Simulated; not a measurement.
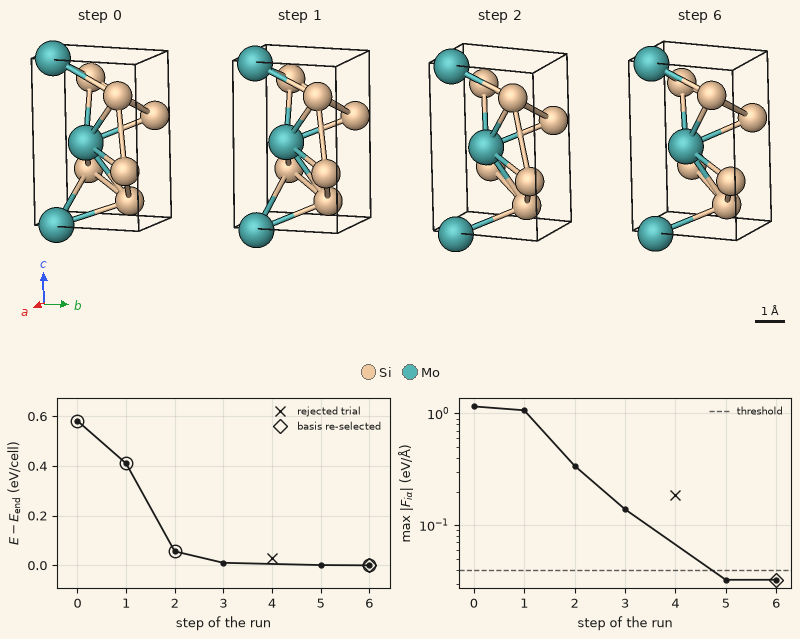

Frames of a relaxation of crystalline Si₃Mo (a generated structure, set up in P1) (coarse preliminary run), marked on the history of the run. A ball-and-stick model of the cell of the calculation, seen slightly off an axis.

Theory: DFT PBE, scalar-relativistic, plane waves, PAW.

Input file:
```yaml
crystal:
  lattice:
    - [4.6354027614, 0.0, 0.0]
    - [2.0547544222, 4.2105884574, 0.0]
    - [0.5044158787, 0.1532734002, 5.8412349345]
  atoms:
    - { symbol: Si, position: [0.4365319386, 0.7391217457, 0.1259715889] }
    - { symbol: Si, position: [0.2403323523, 0.9375956087, 0.6299867507] }
    - { symbol: Si, position: [0.2479837506, 0.2908066082, 0.28889535] }
    - { symbol: Si, position: [0.7900216239, 0.7577908277, 0.7860742209] }
    - { symbol: Si, position: [0.8636350751, 0.8350806815, 0.3414889121] }
    - { symbol: Si, position: [0.3362014742, 0.3563129642, 0.8441326897] }
    - { symbol: Mo, position: [0.6880734471, 0.4081253308, 0.4843453577] }
    - { symbol: Mo, position: [0.8972203382, 0.1751662331, 0.99910513] }
basis:
  ecutwfc: 420
kpoints:
  mp_grid: { grid: [4, 4, 4] }
hamiltonian:
  xc: pbe
scf:
  occupations: { method: gaussian, width: 0.1 }
  lower_state_search: "off"
output:
  forces: true
  stress: true
  eigenvalues: true
relax:
  adjacent_minimum: "off"
  f_tol: 0.04
  max_steps: 70
  cell: { stress_tol: 0.4 }
```

Run as
```bash
dft run input.yaml --threads 1 --pin off --max-ram 2560MiB --backend cpu --events-out ev --progress --plain --runs-dir out
```

Question: What happens along the run?

Answer: Over 4 accepted moves (6 points after the start) the energy falls by 0.582 eV per cell of the calculation. The largest force component goes from 1.2 to 0.032 eV/Å. The pressure goes from 0.93 to −0.17 GPa. The line search rejected the trial step at point 4 of the run, counted from 0. The SCF was repeated once at an unchanged geometry on a basis and grid sized afresh for the cell, which shifted the energy by 1.2 meV per cell of the calculation at most. The largest move relative to the cell is that of Si5, 0.33 Å along [−3 3 −1]. By element the largest moves are Si 0.33 Å, Mo 0.22 Å. The volume changes by +1.8 %, with a 4.635 → 4.628 Å (−0.2 %), b 4.685 → 4.628 Å (−1.2 %), c 5.865 → 5.938 Å (+1.2 %), α 86.5° → 90.0°, β 85.1° → 89.9°, γ 64.0° → 65.9°. Some distances before and after: Si3–Mo8 3.169 → 3.608 Å, Si4–Si5 2.624 → 3.042 Å, Si3–Si6 2.626 → 3.040 Å, Si3–Si6 (another image) 3.366 → 3.056 Å. Within 0.06 Å the space group is P1 at the start and Cmc2_1 at the end; at a tighter tolerance it can be lower. Energy changes below include the shifts from bases selected anew. From step 0 to 1: Mo8 moves most (0.12 Å), energy −0.171 eV per cell of the calculation. From step 1 to 2: Si atoms move most (0.20 Å), volume +1.5 %, energy −0.354 eV per cell of the calculation. From step 2 to 6: Si atoms move most (0.08 Å), volume +0.4 %, energy −56.4 meV per cell of the calculation.

```tsv
step	E − E(0), meV/atom	largest force component, eV/Å	pressure, GPa	volume, Å³/atom	note
0	0.00	1.1548	0.93	14.251	
1	-21.41	1.0664	1.21	14.242	
2	-65.64	0.3400	-0.08	14.457	
3	-71.42	0.1389	0.34	14.471	
4	-69.11	0.1856	0.25	14.480	rejected
5	-72.55	0.0324	-0.18	14.508	
6	-72.70	0.0325	-0.17	14.508	same geometry, new basis
```

Timing: the PBE cell relaxation behind this (8 atoms in its input) took 85 s of wall time on one thread of Intel Xeon at 2.7 GHz, with a peak memory of 0.43 GiB. The host was shared, and the program was a development build.
